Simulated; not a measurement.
**Molecular dynamics of AlClF₂ (part 1 of 3)**

System: AlClF₂.
Method: RKS CAM-B3LYP-D4/def2-SVP.

It belongs to a series of runs on one base structure; here: dynamics from the start.

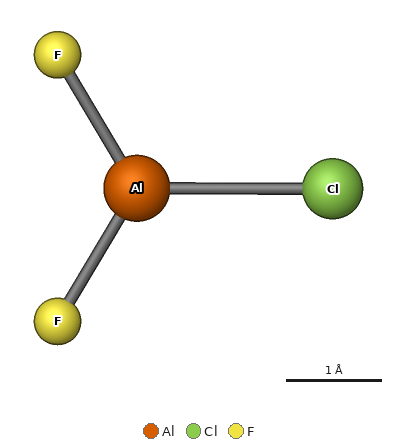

Fig. 1: The input geometry (ball-and-stick view, seen on its broad side). Sticks mark near contacts. Bond lengths as drawn: Al–Cl 2.06 Å and Al–F 1.64 Å.

**Summary**

```tsv
quantity	value
outcome	finished
mean temperature over the second half	183 K
trajectory	100 steps, 100 fs
ensemble	nve
temperature in the input	300.0 K
time step	1.0 fs
potential energy (last step)	−24548.0725 eV
mean-field energy (last step)	−24548.0043 eV
largest force (length of the vector) (last step)	0.413 eV/Å
hardware	1 thread of Arm Neoverse V1, 24 GiB of memory available, shared host
wall time	3.3 min
peak memory	0.13 GiB
```

**Notes**

So short a trajectory is not equilibrated.

**Input file**
```yaml
crystal:
  periodic: [false, false, false]
  atoms:
    - { symbol: Al, position_ang: [0.0, 0.0, 0.037397] }
    - { symbol: Cl, position_ang: [0.0, 0.0, 2.098418] }
    - { symbol: F, position_ang: [1.413117, 0.0, -0.797908] }
    - { symbol: F, position_ang: [-1.413117, 0.0, -0.797908] }
basis:
  gaussian: { orbitals: def2-SVP }
hamiltonian:
  xc: cam_b3lyp
  dispersion: d4
md:
  timestep: 1.0
  n_steps: 100
  ensemble: nve
  temperature: 300.0
  initial_velocities: maxwell_boltzmann
  seed: 602042
```

Launch command:
```bash
dft run input.yaml --threads 1 --pin off --max-ram 2048MiB --backend cpu --events-out ev --progress --plain --runs-dir out
```

**What the program printed**
```
Engine: dft, aarch64-unknown-linux-gnu
Functional definition: CAM-B3LYP
  parameter alpha = 0.19
  parameter beta = 0.46
  parameter omega = 0.33/bohr
  parameter ac = 0.81
  exchange = (1 - alpha - beta)*b88_x + beta*b88_x_sr(omega) + alpha*exact_x + beta*exact_x_lr(omega)
  correlation = (1 - ac)*vwn5_c + ac*lyp_c
610 factors; integrals over basis functions are off by at most 3.6e-4 eV
193 factors; integrals over basis functions are off by at most 1.1e-6 eV
mean field evaluation 1: about -24544.2682 eV, gradient 4.8e1 eV
mean field evaluation 2: about -24541.7694 eV, gradient 6.6e1 eV
mean field evaluation 4: about -24548.0220 eV, gradient 8.7e-1 eV
mean field evaluation 8: about -24548.0330 eV, gradient 7.3e-3 eV
mean field -24548.03299084 eV, -902.1235731590 hartree, gradient 3.4e-6 eV, S^2 0.000000; 0 other end points of the search recorded, 0 dependent functions left out
the calculation of the forces begins
reference -24548.03309459 eV, -902.1235769717 hartree; 24, 24 occupied and 40, 40 virtual orbitals, 610 factors
md step     0: t =     0.00 fs  T =   300.0 K  F+E_penalty+E_count = -24548.10121841 eV  E_kin = 0.077556 eV  conserved = -24548.02366241 eV  (27 SCF iters)
these checks for a lower state are left out or cut short: starts, cluster_reference, orbital_swaps, neighbouring_geometries, increment
610 factors; integrals over basis functions are off by at most 3.6e-4 eV
193 factors; integrals over basis functions are off by at most 1.1e-6 eV
mean field evaluation 16: about -24548.0232 eV, gradient 3.5e-1 eV
mean field -24548.03271635 eV, -902.1235630717 hartree, gradient 1.3e-5 eV, S^2 0.000000; 0 other end points of the search recorded, 0 dependent functions left out
the calculation of the forces begins
reference -24548.03282010 eV, -902.1235668844 hartree; 24, 24 occupied and 40, 40 virtual orbitals, 610 factors
md step     1: t =     1.00 fs  T =   298.9 K  F+E_penalty+E_count = -24548.10092578 eV  E_kin = 0.077265 eV  conserved = -24548.02366115 eV  (25 SCF iters)
[... from here on the SCF iterations and repeated set-up lines of each step are left out, up to the last step ...]
md step     2: t =     2.00 fs  T =   295.6 K  F+E_penalty+E_count = -24548.10008261 eV  E_kin = 0.076425 eV  conserved = -24548.02365775 eV  (25 SCF iters)
md step     3: t =     3.00 fs  T =   290.5 K  F+E_penalty+E_count = -24548.09874273 eV  E_kin = 0.075090 eV  conserved = -24548.02365269 eV  (25 SCF iters)
md step     4: t =     4.00 fs  T =   283.7 K  F+E_penalty+E_count = -24548.09698669 eV  E_kin = 0.073340 eV  conserved = -24548.02364659 eV  (25 SCF iters)
md step     5: t =     5.00 fs  T =   275.7 K  F+E_penalty+E_count = -24548.09491180 eV  E_kin = 0.071272 eV  conserved = -24548.02364014 eV  (25 SCF iters)
md step     6: t =     6.00 fs  T =   266.9 K  F+E_penalty+E_count = -24548.09262120 eV  E_kin = 0.068987 eV  conserved = -24548.02363402 eV  (25 SCF iters)
md step     7: t =     7.00 fs  T =   257.6 K  F+E_penalty+E_count = -24548.09021315 eV  E_kin = 0.066584 eV  conserved = -24548.02362879 eV  (25 SCF iters)
md step     8: t =     8.00 fs  T =   248.1 K  F+E_penalty+E_count = -24548.08777184 eV  E_kin = 0.064147 eV  conserved = -24548.02362488 eV  (24 SCF iters)
md step     9: t =     9.00 fs  T =   238.8 K  F+E_penalty+E_count = -24548.08536062 eV  E_kin = 0.061738 eV  conserved = -24548.02362260 eV  (24 SCF iters)
md step    10: t =    10.00 fs  T =   229.8 K  F+E_penalty+E_count = -24548.08301775 eV  E_kin = 0.059396 eV  conserved = -24548.02362187 eV  (24 SCF iters)
md step    11: t =    11.00 fs  T =   221.0 K  F+E_penalty+E_count = -24548.08075586 eV  E_kin = 0.057133 eV  conserved = -24548.02362263 eV  (25 SCF iters)
md step    12: t =    12.00 fs  T =   212.5 K  F+E_penalty+E_count = -24548.07856384 eV  E_kin = 0.054939 eV  conserved = -24548.02362457 eV  (25 SCF iters)
md step    13: t =    13.00 fs  T =   204.2 K  F+E_penalty+E_count = -24548.07641158 eV  E_kin = 0.052784 eV  conserved = -24548.02362728 eV  (24 SCF iters)
md step    14: t =    14.00 fs  T =   195.8 K  F+E_penalty+E_count = -24548.07425670 eV  E_kin = 0.050626 eV  conserved = -24548.02363025 eV  (25 SCF iters)
md step    15: t =    15.00 fs  T =   187.3 K  F+E_penalty+E_count = -24548.07205254 eV  E_kin = 0.048420 eV  conserved = -24548.02363297 eV  (25 SCF iters)
md step    16: t =    16.00 fs  T =   178.4 K  F+E_penalty+E_count = -24548.06975646 eV  E_kin = 0.046122 eV  conserved = -24548.02363496 eV  (25 SCF iters)
md step    17: t =    17.00 fs  T =   169.0 K  F+E_penalty+E_count = -24548.06733763 eV  E_kin = 0.043702 eV  conserved = -24548.02363580 eV  (25 SCF iters)
md step    18: t =    18.00 fs  T =   159.2 K  F+E_penalty+E_count = -24548.06478332 eV  E_kin = 0.041148 eV  conserved = -24548.02363525 eV  (24 SCF iters)
md step    19: t =    19.00 fs  T =   148.8 K  F+E_penalty+E_count = -24548.06210291 eV  E_kin = 0.038470 eV  conserved = -24548.02363324 eV  (24 SCF iters)
md step    20: t =    20.00 fs  T =   138.1 K  F+E_penalty+E_count = -24548.05932906 eV  E_kin = 0.035699 eV  conserved = -24548.02362987 eV  (24 SCF iters)
md step    21: t =    21.00 fs  T =   127.2 K  F+E_penalty+E_count = -24548.05651566 eV  E_kin = 0.032890 eV  conserved = -24548.02362549 eV  (26 SCF iters)
md step    22: t =    22.00 fs  T =   116.5 K  F+E_penalty+E_count = -24548.05373269 eV  E_kin = 0.030112 eV  conserved = -24548.02362056 eV  (24 SCF iters)
md step    23: t =    23.00 fs  T =   106.2 K  F+E_penalty+E_count = -24548.05105845 eV  E_kin = 0.027443 eV  conserved = -24548.02361570 eV  (24 SCF iters)
md step    24: t =    24.00 fs  T =    96.5 K  F+E_penalty+E_count = -24548.04857015 eV  E_kin = 0.024959 eV  conserved = -24548.02361151 eV  (24 SCF iters)
md step    25: t =    25.00 fs  T =    87.9 K  F+E_penalty+E_count = -24548.04633409 eV  E_kin = 0.022726 eV  conserved = -24548.02360856 eV  (24 SCF iters)
md step    26: t =    26.00 fs  T =    80.4 K  F+E_penalty+E_count = -24548.04439686 eV  E_kin = 0.020790 eV  conserved = -24548.02360725 eV  (24 SCF iters)
md step    27: t =    27.00 fs  T =    74.2 K  F+E_penalty+E_count = -24548.04277910 eV  E_kin = 0.019171 eV  conserved = -24548.02360776 eV  (24 SCF iters)
md step    28: t =    28.00 fs  T =    69.1 K  F+E_penalty+E_count = -24548.04147276 eV  E_kin = 0.017863 eV  conserved = -24548.02360999 eV  (24 SCF iters)
md step    29: t =    29.00 fs  T =    65.1 K  F+E_penalty+E_count = -24548.04044261 eV  E_kin = 0.016829 eV  conserved = -24548.02361361 eV  (24 SCF iters)
md step    30: t =    30.00 fs  T =    61.9 K  F+E_penalty+E_count = -24548.03963177 eV  E_kin = 0.016014 eV  conserved = -24548.02361804 eV  (24 SCF iters)
md step    31: t =    31.00 fs  T =    59.4 K  F+E_penalty+E_count = -24548.03897055 eV  E_kin = 0.015348 eV  conserved = -24548.02362261 eV  (23 SCF iters)
md step    32: t =    32.00 fs  T =    57.1 K  F+E_penalty+E_count = -24548.03838719 eV  E_kin = 0.014761 eV  conserved = -24548.02362662 eV  (24 SCF iters)
md step    33: t =    33.00 fs  T =    54.9 K  F+E_penalty+E_count = -24548.03781876 eV  E_kin = 0.014189 eV  conserved = -24548.02362942 eV  (24 SCF iters)
md step    34: t =    34.00 fs  T =    52.6 K  F+E_penalty+E_count = -24548.03722071 eV  E_kin = 0.013590 eV  conserved = -24548.02363072 eV  (24 SCF iters)
md step    35: t =    35.00 fs  T =    50.1 K  F+E_penalty+E_count = -24548.03657291 eV  E_kin = 0.012943 eV  conserved = -24548.02363032 eV  (24 SCF iters)
md step    36: t =    36.00 fs  T =    47.4 K  F+E_penalty+E_count = -24548.03588230 eV  E_kin = 0.012254 eV  conserved = -24548.02362831 eV  (24 SCF iters)
md step    37: t =    37.00 fs  T =    44.7 K  F+E_penalty+E_count = -24548.03518114 eV  E_kin = 0.011556 eV  conserved = -24548.02362505 eV  (24 SCF iters)
md step    38: t =    38.00 fs  T =    42.2 K  F+E_penalty+E_count = -24548.03452167 eV  E_kin = 0.010901 eV  conserved = -24548.02362104 eV  (24 SCF iters)
md step    39: t =    39.00 fs  T =    40.0 K  F+E_penalty+E_count = -24548.03396818 eV  E_kin = 0.010351 eV  conserved = -24548.02361694 eV  (24 SCF iters)
md step    40: t =    40.00 fs  T =    38.6 K  F+E_penalty+E_count = -24548.03358752 eV  E_kin = 0.009974 eV  conserved = -24548.02361314 eV  (24 SCF iters)
md step    41: t =    41.00 fs  T =    38.0 K  F+E_penalty+E_count = -24548.03344067 eV  E_kin = 0.009830 eV  conserved = -24548.02361019 eV  (24 SCF iters)
md step    42: t =    42.00 fs  T =    38.6 K  F+E_penalty+E_count = -24548.03357496 eV  E_kin = 0.009967 eV  conserved = -24548.02360842 eV  (24 SCF iters)
md step    43: t =    43.00 fs  T =    40.3 K  F+E_penalty+E_count = -24548.03401913 eV  E_kin = 0.010411 eV  conserved = -24548.02360794 eV  (26 SCF iters)
md step    44: t =    44.00 fs  T =    43.2 K  F+E_penalty+E_count = -24548.03478124 eV  E_kin = 0.011173 eV  conserved = -24548.02360872 eV  (24 SCF iters)
md step    45: t =    45.00 fs  T =    47.3 K  F+E_penalty+E_count = -24548.03584931 eV  E_kin = 0.012239 eV  conserved = -24548.02361055 eV  (24 SCF iters)
md step    46: t =    46.00 fs  T =    52.5 K  F+E_penalty+E_count = -24548.03719446 eV  E_kin = 0.013581 eV  conserved = -24548.02361313 eV  (24 SCF iters)
md step    47: t =    47.00 fs  T =    58.6 K  F+E_penalty+E_count = -24548.03877580 eV  E_kin = 0.015160 eV  conserved = -24548.02361609 eV  (24 SCF iters)
md step    48: t =    48.00 fs  T =    65.5 K  F+E_penalty+E_count = -24548.04054617 eV  E_kin = 0.016927 eV  conserved = -24548.02361908 eV  (24 SCF iters)
md step    49: t =    49.00 fs  T =    72.9 K  F+E_penalty+E_count = -24548.04245813 eV  E_kin = 0.018836 eV  conserved = -24548.02362174 eV  (24 SCF iters)
md step    50: t =    50.00 fs  T =    80.6 K  F+E_penalty+E_count = -24548.04446933 eV  E_kin = 0.020846 eV  conserved = -24548.02362382 eV  (24 SCF iters)
md step    51: t =    51.00 fs  T =    88.7 K  F+E_penalty+E_count = -24548.04654661 eV  E_kin = 0.022921 eV  conserved = -24548.02362517 eV  (23 SCF iters)
md step    52: t =    52.00 fs  T =    96.9 K  F+E_penalty+E_count = -24548.04866853 eV  E_kin = 0.025043 eV  conserved = -24548.02362574 eV  (24 SCF iters)
md step    53: t =    53.00 fs  T =   105.2 K  F+E_penalty+E_count = -24548.05082592 eV  E_kin = 0.027200 eV  conserved = -24548.02362563 eV  (24 SCF iters)
md step    54: t =    54.00 fs  T =   113.7 K  F+E_penalty+E_count = -24548.05302034 eV  E_kin = 0.029395 eV  conserved = -24548.02362506 eV  (24 SCF iters)
md step    55: t =    55.00 fs  T =   122.4 K  F+E_penalty+E_count = -24548.05526062 eV  E_kin = 0.031636 eV  conserved = -24548.02362433 eV  (24 SCF iters)
md step    56: t =    56.00 fs  T =   131.3 K  F+E_penalty+E_count = -24548.05755781 eV  E_kin = 0.033934 eV  conserved = -24548.02362382 eV  (24 SCF iters)
md step    57: t =    57.00 fs  T =   140.4 K  F+E_penalty+E_count = -24548.05991929 eV  E_kin = 0.036295 eV  conserved = -24548.02362391 eV  (24 SCF iters)
md step    58: t =    58.00 fs  T =   149.8 K  F+E_penalty+E_count = -24548.06234270 eV  E_kin = 0.038718 eV  conserved = -24548.02362492 eV  (24 SCF iters)
md step    59: t =    59.00 fs  T =   159.3 K  F+E_penalty+E_count = -24548.06481101 eV  E_kin = 0.041184 eV  conserved = -24548.02362705 eV  (25 SCF iters)
md step    60: t =    60.00 fs  T =   168.9 K  F+E_penalty+E_count = -24548.06728937 eV  E_kin = 0.043659 eV  conserved = -24548.02363022 eV  (25 SCF iters)
md step    61: t =    61.00 fs  T =   178.3 K  F+E_penalty+E_count = -24548.06972531 eV  E_kin = 0.046091 eV  conserved = -24548.02363442 eV  (25 SCF iters)
md step    62: t =    62.00 fs  T =   187.3 K  F+E_penalty+E_count = -24548.07205124 eV  E_kin = 0.048412 eV  conserved = -24548.02363921 eV  (25 SCF iters)
md step    63: t =    63.00 fs  T =   195.5 K  F+E_penalty+E_count = -24548.07419092 eV  E_kin = 0.050547 eV  conserved = -24548.02364402 eV  (25 SCF iters)
md step    64: t =    64.00 fs  T =   202.8 K  F+E_penalty+E_count = -24548.07606799 eV  E_kin = 0.052420 eV  conserved = -24548.02364824 eV  (25 SCF iters)
md step    65: t =    65.00 fs  T =   208.7 K  F+E_penalty+E_count = -24548.07761573 eV  E_kin = 0.053964 eV  conserved = -24548.02365127 eV  (26 SCF iters)
md step    66: t =    66.00 fs  T =   213.3 K  F+E_penalty+E_count = -24548.07878653 eV  E_kin = 0.055134 eV  conserved = -24548.02365269 eV  (25 SCF iters)
md step    67: t =    67.00 fs  T =   216.3 K  F+E_penalty+E_count = -24548.07955909 eV  E_kin = 0.055907 eV  conserved = -24548.02365213 eV  (25 SCF iters)
md step    68: t =    68.00 fs  T =   217.8 K  F+E_penalty+E_count = -24548.07994287 eV  E_kin = 0.056293 eV  conserved = -24548.02364964 eV  (24 SCF iters)
md step    69: t =    69.00 fs  T =   217.9 K  F+E_penalty+E_count = -24548.07997774 eV  E_kin = 0.056332 eV  conserved = -24548.02364551 eV  (24 SCF iters)
md step    70: t =    70.00 fs  T =   217.0 K  F+E_penalty+E_count = -24548.07972960 eV  E_kin = 0.056089 eV  conserved = -24548.02364025 eV  (25 SCF iters)
md step    71: t =    71.00 fs  T =   215.3 K  F+E_penalty+E_count = -24548.07928218 eV  E_kin = 0.055648 eV  conserved = -24548.02363455 eV  (25 SCF iters)
md step    72: t =    72.00 fs  T =   213.1 K  F+E_penalty+E_count = -24548.07872646 eV  E_kin = 0.055097 eV  conserved = -24548.02362912 eV  (25 SCF iters)
md step    73: t =    73.00 fs  T =   210.9 K  F+E_penalty+E_count = -24548.07814917 eV  E_kin = 0.054525 eV  conserved = -24548.02362463 eV  (25 SCF iters)
md step    74: t =    74.00 fs  T =   208.9 K  F+E_penalty+E_count = -24548.07762241 eV  E_kin = 0.054001 eV  conserved = -24548.02362156 eV  (25 SCF iters)
md step    75: t =    75.00 fs  T =   207.2 K  F+E_penalty+E_count = -24548.07719585 eV  E_kin = 0.053576 eV  conserved = -24548.02362018 eV  (25 SCF iters)
md step    76: t =    76.00 fs  T =   206.1 K  F+E_penalty+E_count = -24548.07689249 eV  E_kin = 0.053272 eV  conserved = -24548.02362049 eV  (25 SCF iters)
md step    77: t =    77.00 fs  T =   205.3 K  F+E_penalty+E_count = -24548.07670863 eV  E_kin = 0.053086 eV  conserved = -24548.02362224 eV  (25 SCF iters)
md step    78: t =    78.00 fs  T =   205.0 K  F+E_penalty+E_count = -24548.07661756 eV  E_kin = 0.052993 eV  conserved = -24548.02362500 eV  (25 SCF iters)
md step    79: t =    79.00 fs  T =   204.8 K  F+E_penalty+E_count = -24548.07657628 eV  E_kin = 0.052948 eV  conserved = -24548.02362824 eV  (25 SCF iters)
md step    80: t =    80.00 fs  T =   204.6 K  F+E_penalty+E_count = -24548.07653402 eV  E_kin = 0.052903 eV  conserved = -24548.02363139 eV  (24 SCF iters)
md step    81: t =    81.00 fs  T =   204.3 K  F+E_penalty+E_count = -24548.07644114 eV  E_kin = 0.052807 eV  conserved = -24548.02363394 eV  (24 SCF iters)
md step    82: t =    82.00 fs  T =   203.5 K  F+E_penalty+E_count = -24548.07625718 eV  E_kin = 0.052622 eV  conserved = -24548.02363549 eV  (24 SCF iters)
md step    83: t =    83.00 fs  T =   202.4 K  F+E_penalty+E_count = -24548.07595721 eV  E_kin = 0.052321 eV  conserved = -24548.02363586 eV  (24 SCF iters)
md step    84: t =    84.00 fs  T =   200.8 K  F+E_penalty+E_count = -24548.07553541 eV  E_kin = 0.051900 eV  conserved = -24548.02363496 eV  (24 SCF iters)
md step    85: t =    85.00 fs  T =   198.7 K  F+E_penalty+E_count = -24548.07500612 eV  E_kin = 0.051373 eV  conserved = -24548.02363291 eV  (24 SCF iters)
md step    86: t =    86.00 fs  T =   196.4 K  F+E_penalty+E_count = -24548.07440201 eV  E_kin = 0.050772 eV  conserved = -24548.02362998 eV  (24 SCF iters)
md step    87: t =    87.00 fs  T =   194.0 K  F+E_penalty+E_count = -24548.07376988 eV  E_kin = 0.050143 eV  conserved = -24548.02362654 eV  (26 SCF iters)
md step    88: t =    88.00 fs  T =   191.6 K  F+E_penalty+E_count = -24548.07316458 eV  E_kin = 0.049542 eV  conserved = -24548.02362306 eV  (24 SCF iters)
md step    89: t =    89.00 fs  T =   189.6 K  F+E_penalty+E_count = -24548.07264172 eV  E_kin = 0.049022 eV  conserved = -24548.02362001 eV  (24 SCF iters)
md step    90: t =    90.00 fs  T =   188.1 K  F+E_penalty+E_count = -24548.07224993 eV  E_kin = 0.048632 eV  conserved = -24548.02361784 eV  (24 SCF iters)
md step    91: t =    91.00 fs  T =   187.2 K  F+E_penalty+E_count = -24548.07202363 eV  E_kin = 0.048407 eV  conserved = -24548.02361696 eV  (24 SCF iters)
md step    92: t =    92.00 fs  T =   187.1 K  F+E_penalty+E_count = -24548.07197676 eV  E_kin = 0.048359 eV  conserved = -24548.02361759 eV  (24 SCF iters)
md step    93: t =    93.00 fs  T =   187.5 K  F+E_penalty+E_count = -24548.07209882 eV  E_kin = 0.048479 eV  conserved = -24548.02361985 eV  (24 SCF iters)
md step    94: t =    94.00 fs  T =   188.5 K  F+E_penalty+E_count = -24548.07235335 eV  E_kin = 0.048730 eV  conserved = -24548.02362363 eV  (24 SCF iters)
md step    95: t =    95.00 fs  T =   189.7 K  F+E_penalty+E_count = -24548.07267946 eV  E_kin = 0.049051 eV  conserved = -24548.02362858 eV  (24 SCF iters)
md step    96: t =    96.00 fs  T =   190.9 K  F+E_penalty+E_count = -24548.07299709 eV  E_kin = 0.049363 eV  conserved = -24548.02363431 eV  (24 SCF iters)
md step    97: t =    97.00 fs  T =   191.8 K  F+E_penalty+E_count = -24548.07321456 eV  E_kin = 0.049574 eV  conserved = -24548.02364013 eV  (24 SCF iters)
md step    98: t =    98.00 fs  T =   191.8 K  F+E_penalty+E_count = -24548.07323920 eV  E_kin = 0.049594 eV  conserved = -24548.02364530 eV  (24 SCF iters)
md step    99: t =    99.00 fs  T =   190.9 K  F+E_penalty+E_count = -24548.07298894 eV  E_kin = 0.049340 eV  conserved = -24548.02364909 eV  (24 SCF iters)
these checks for a lower state are left out or cut short: starts, cluster_reference, orbital_swaps, neighbouring_geometries, increment
610 factors; integrals over basis functions are off by at most 3.6e-4 eV
193 factors; integrals over basis functions are off by at most 1.1e-6 eV
mean field evaluation 672: about -24548.0042 eV, gradient 2.3e-4 eV
mean field -24548.00416044 eV, -902.1225136612 hartree, gradient 2.7e-5 eV, S^2 0.000000; 0 other end points of the search recorded, 0 dependent functions left out
the calculation of the forces begins
reference -24548.00426391 eV, -902.1225174637 hartree; 24, 24 occupied and 40, 40 virtual orbitals, 610 factors
610 factors; integrals over basis functions are off by at most 3.6e-4 eV
193 factors; integrals over basis functions are off by at most 1.1e-6 eV
mean field -24548.00416044 eV, -902.1225136612 hartree, gradient 2.7e-5 eV, S^2 0.000000; 1 other end points of the search recorded, 0 dependent functions left out
the calculation of the forces begins
reference -24548.00426391 eV, -902.1225174637 hartree; 24, 24 occupied and 40, 40 virtual orbitals, 610 factors
md step   100: t =   100.00 fs  T =   188.6 K  F+E_penalty+E_count = -24548.07240384 eV  E_kin = 0.048753 eV  conserved = -24548.02365088 eV  (26 SCF iters)
```
